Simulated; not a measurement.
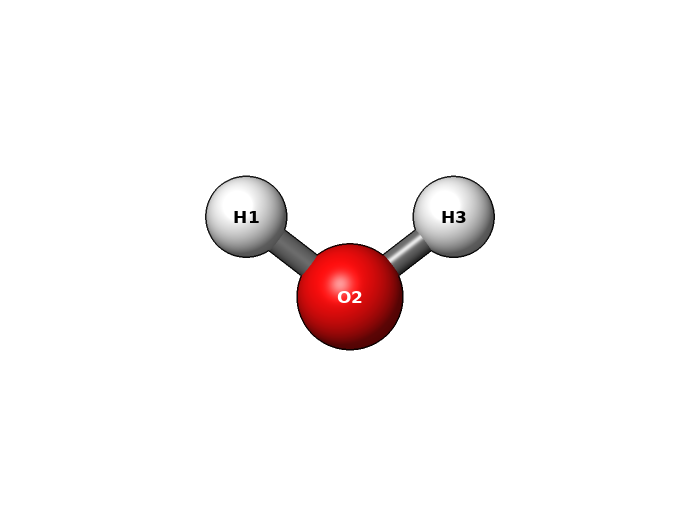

The atoms are numbered. The computed structure is the end point of a PBE0-D4/def2-TZVP optimisation.

Estimate the angles H1–O2–H3.

```
   angle  degrees
H1–O2–H3    105.1
```

Run time: the PBE0-D4/def2-TZVP relaxation behind this (3 atoms in its input) took 0.55 s of wall time on 4 threads (processor not recorded). The program was a development build.
